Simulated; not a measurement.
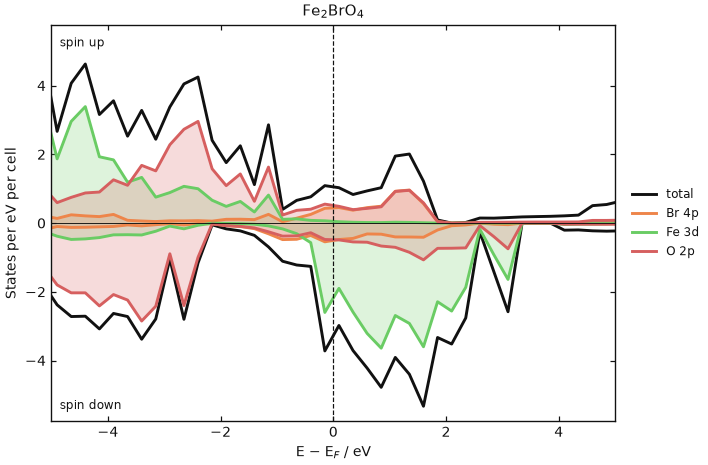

Density of states. Energies are counted from the Fermi level. The partial curves are projected on Löwdin-orthogonalised atomic shells. Spin-down states are drawn negative.

System: Fe$_{2}$BrO$_{4}$, space group P1, 7 atoms in the cell.

Computed with an electronic-structure code: DFT with r2SCAN, PAW plane waves, spin-polarised, 6×6×2 k mesh, 500 eV cutoff, Fermi-Dirac smearing of 0.1 eV.

Question: What is the density of states at the Fermi level?

Answer: It is a metal. The density of states at the Fermi level is about 4.4 per eV and cell (mean within 0.25 eV), or 0.63 per atom.

Question: How spin-polarised are the states at the Fermi level?

Answer: At the Fermi level spin up gives about 1.1 and spin down about 3.4 states per eV, a polarisation (up − down)/(up + down) of about −0.5.

Question: Is the cell magnetic? Give the net moment.

Answer: The two spin channels differ: the cell has a net moment of 8.5 μB, with spin up in the majority.

Question: Which states dominate at the Fermi level?

Answer: By projected weight, the states within 0.3 eV of the Fermi level are Fe 3d (55 %), O 2p (25 %) and Br 4p (20 %).

The structure was built from a prototype or by substitution, so it need not be a known phase.

Run time: the run behind this (7 atoms in its input) took 2.8 min (wall time) on one thread (processor not recorded). The program was a development build.
